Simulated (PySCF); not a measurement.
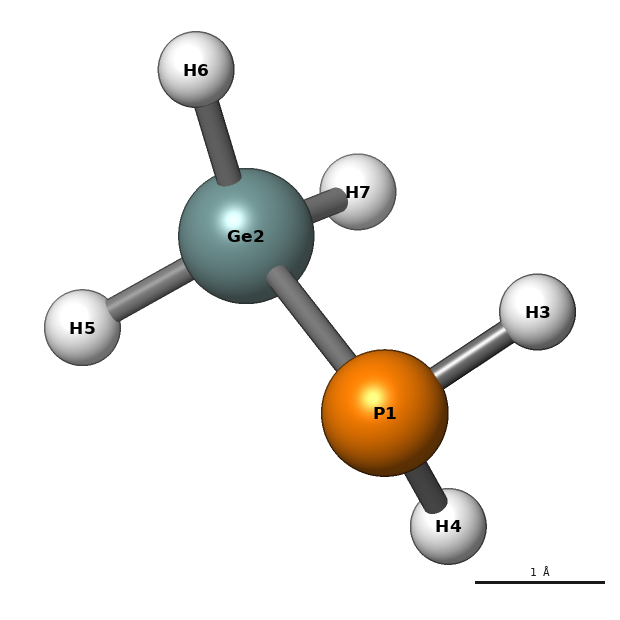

The view is orthographic, and the bar gives the scale. The geometry was computed by an optimisation with PBE0-D3(BJ)/def2-SVP. No frequency run is at hand to confirm it as a minimum.

Write Cartesian coordinates in Å in the frame of the picture: x to the right, y up, z towards the viewer, origin at the mean of the atomic positions.

```xyz
7
GeH5P
P    0.49  -0.91   1.16
Ge  -0.59   0.47  -0.37
H    1.68  -0.12   1.16
H    0.99  -1.79   0.15
H   -1.87  -0.24  -0.85
H   -0.98   1.77   0.35
H    0.28   0.82  -1.60
```

Timing: the PBE0-D3(BJ)/def2-SVP geometry optimisation behind this (7 atoms in its input) took 9 s on one thread of Arm Neoverse V1, with a peak memory of 0.32 GiB. The host was shared with other jobs, which can slow a run.
